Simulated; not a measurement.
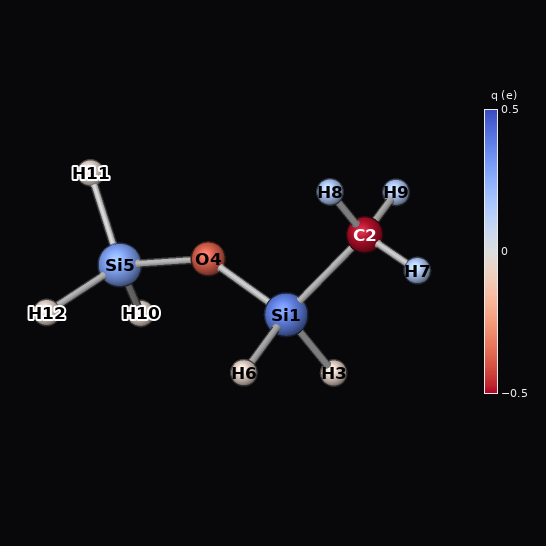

Atoms are coloured by their Mulliken charges. The geometry was computed by an optimisation with PBE0-D4/def2-TZVP. Level of theory: RKS PBE0-D4/def2-TZVP.

Question: Which atom carries the highest charge (most positive or least negative)?

Answer: Si1 (0.36 e).

Question: And the lowest?

Answer: C2 (−0.49 e).

List the Mulliken charges.

```json
{"atom": "Si1", "value (e)": "0.36"}
{"atom": "C2", "value (e)": "−0.49"}
{"atom": "H3", "value (e)": "−0.05"}
{"atom": "O4", "value (e)": "−0.37"}
{"atom": "Si5", "value (e)": "0.27"}
{"atom": "H6", "value (e)": "−0.05"}
{"atom": "H7", "value (e)": "0.14"}
{"atom": "H8", "value (e)": "0.14"}
{"atom": "H9", "value (e)": "0.14"}
{"atom": "H10", "value (e)": "−0.04"}
{"atom": "H11", "value (e)": "−0.03"}
{"atom": "H12", "value (e)": "−0.04"}
```

Mulliken values depend strongly on the basis set and can even reverse the polarity of a bond.

Cost: the PBE0-D4/def2-TZVP run behind this (12 atoms in its input) took 5.9 min of wall time on 4 threads of AMD EPYC. Launch command: `dft run in.yaml --threads 4 --pin off --events-out ev --progress --plain --max-ram 9574MiB`. The host was shared, and the program was a development build.
